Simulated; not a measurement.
# Calculations on CH10N2Si

### Relaxation

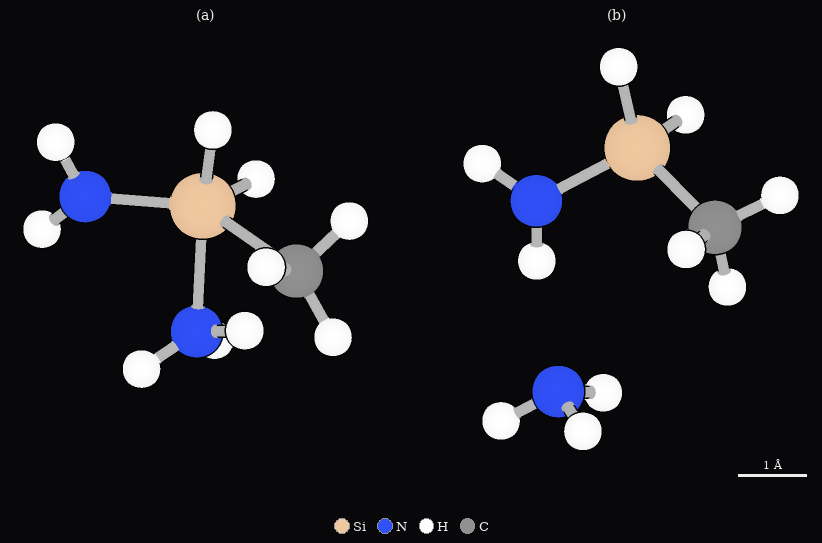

The structure of CH₁₀N₂Si (started from a transition state, displaced along its imaginary mode) before (left) and after (right) a relaxation, at one scale.

Style: ball-and-stick. Shown at a tilt.

All numbers below come from RKS PBE0-D4/def2-TZVP. Settings: force threshold 0.005 eV/Å; at most 200 steps.

**Describe what moved and what it gained.**

Over 46 accepted moves (54 points after the start) the energy falls by 1.694 eV. The largest force component goes from 2.2 to 0.0032 eV/Å. The line search rejected the trial steps at points 13, 29, 39, 41, 43, 50, 52, 53 of the run, counted from 0. The forces were under the threshold at step 38 (counted from 0), but the run went on from there. An H atom moves most after the best rigid fit: 1.88 Å. Largest moves by element: H 1.88 Å, N 1.22 Å, Si 1.05 Å, C 0.67 Å. Near-neighbour distances that change, for instance: H–Si 1.954 → 4.372 Å, N–Si 1.997 → 4.131 Å, C–Si 2.101 → 1.868 Å, N–Si 1.754 → 1.715 Å. Bonds break, among them: N–Si (2.00 → 4.13 Å). Among the angles between lasting bonds that change: N–Si–C 136.7° → 109.2°, H–Si–C 84.8° → 111.1°, Si–C–H 136.0° → 110.5°. Cost: 82 s on 8 threads of Arm Neoverse V1, on a shared host.

### Relaxation

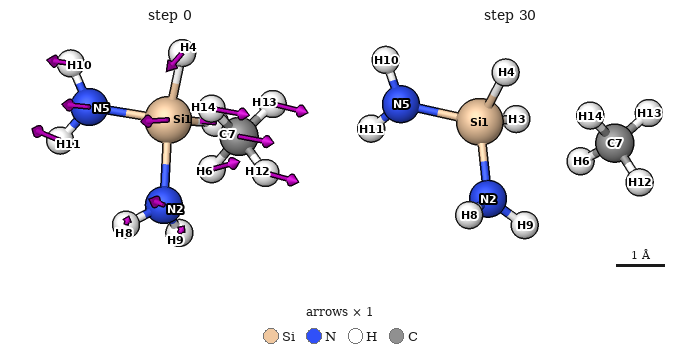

The structure of CH10N2Si (started from a transition state, displaced along its imaginary mode) before (left) and after (right) a relaxation, at one scale. The purple arrows give the displacements, at their true length.

A ball-and-stick model, seen at a tilt.

These are results of RKS PBE0-D4/def2-TZVP, not measurements.

The input:
```yaml
crystal:
  periodic: [false, false, false]
  atoms:
    - {symbol: Si, position_ang: [-0.441191, 0.057247, 0.624811]}
    - {symbol: N, position_ang: [0.510556, -1.350762, -0.032632]}
    - {symbol: H, position_ang: [-1.766041, -0.624861, 0.571149]}
    - {symbol: H, position_ang: [-0.893159, 1.529233, 0.521224]}
    - {symbol: N, position_ang: [0.525376, 0.334527, 1.987332]}
    - {symbol: H, position_ang: [0.099147, -0.254824, -1.135254]}
    - {symbol: C, position_ang: [-0.213293, 0.617602, -1.711868]}
    - {symbol: H, position_ang: [1.506779, -1.419797, 0.133097]}
    - {symbol: H, position_ang: [0.077743, -2.258890, 0.003416]}
    - {symbol: H, position_ang: [0.435875, 1.162457, 2.546721]}
    - {symbol: H, position_ang: [1.034023, -0.411560, 2.422157]}
    - {symbol: H, position_ang: [0.027563, 0.185939, -2.677327]}
    - {symbol: H, position_ang: [-1.282147, 0.905695, -1.703595]}
    - {symbol: H, position_ang: [0.378669, 1.527995, -1.549132]}
basis:
  gaussian: {orbitals: def2-TZVP}
hamiltonian: {xc: pbe0, dispersion: d4}
relax: {f_tol: 0.005, max_steps: 200}
```

Run as
```bash
dft run in.yaml --threads 8 --pin off --events-out ev --progress --plain --max-ram 19148MiB
```

Summarise the run.

Answer. H14 moves most after the best rigid fit: 1.12 Å. By element the largest moves are H 1.12 Å, C 1.05 Å, Si 0.84 Å, N 0.81 Å. Some distances before and after: Si1–C7 2.414 → 4.284 Å, Si1–H6 1.867 → 3.347 Å, Si1–N2 1.822 → 1.711 Å, Si1–H4 1.543 → 1.492 Å. Among the angles between lasting bonds that change: N2–Si1–H4 150.0° → 116.9°, H6–C7–H12 95.1° → 109.8°, N2–Si1–N5 96.8° → 108.6°. Over 26 accepted moves (30 points after the start) the energy falls by 2.137 eV. Largest force component: 2 eV/Å at the start, 0.0034 eV/Å at the end. The line search rejected the trial steps at points 11, 21, 24, 26 of the run, counted from 0. The forces were under the threshold at step 22 (counted from 0), but the run went on from there. The run took 45 s on 8 threads of Arm Neoverse V1, with other jobs on the host.

### Reaction

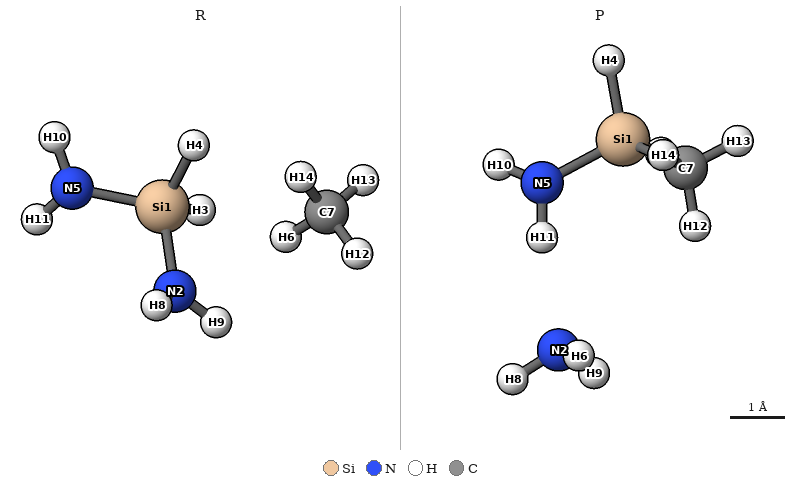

Reactant (R) and product (P) of one elementary step of CH10N2Si. A ball-and-stick model, seen from a free direction.

Stationary points at PBE0-D4/def2-TZVP, single-point energies with CCSD(T)/CBS, BHLYP-D4, wB97X-V, PBE-QIDH (def2-TZVPP where no basis is named). The energies are electronic, without zero-point or thermal terms, and both ends are the minima reached downhill from the saddle, with any fragments still in contact. CCSD(T)/CBS stands for a frozen-core estimate: MP2 correlation extrapolated from def2-TZVPP and def2-QZVPP, CCSD(T) minus MP2 from the smaller set.

**Predict the saddle point between them and the barrier.**

Counted by bonded pieces, R holds CH₄ + SiH₆N₂ and P holds CH₇NSi + NH₃. From R over the saddle to P, bonds form: Si1–C7 (4.28 → 2.26 → 1.87 Å), N2–H6 (2.87 → 1.30 → 1.01 Å). Bonds break: Si1–N2 (1.71 → 1.91 → 4.13 Å), H6–C7 (1.09 → 1.39 → 4.01 Å). The saddle has one imaginary mode, 1464i cm⁻¹. With CCSD(T)/CBS the barrier is 66.3 kcal/mol from R and 53.9 kcal/mol from P, and P lies 12.4 kcal/mol above R.

```
      level  barrier from R (kcal/mol)  barrier from P (kcal/mol)  P less R (kcal/mol)
CCSD(T)/CBS                       66.3                       53.9                 12.4
   BHLYP-D4                       71.7                       58.4                 13.3
    wB97X-V                       66.0                       54.0                 12.0
   PBE-QIDH                       64.3                       52.5                 11.8
```

Against CCSD(T)/CBS, wB97X-V comes closest on the barrier from R (−0.3 kcal/mol) and BHLYP-D4 misses most (+5.4 kcal/mol).

The saddle point in the same view, with dashed sticks for the bonds that form or break:

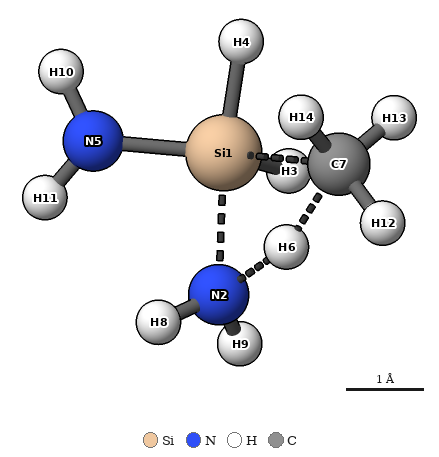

Limits of the set-up: the start holds two separate molecules, 2.8 Å apart at their closest, whose relative position is a soft coordinate.
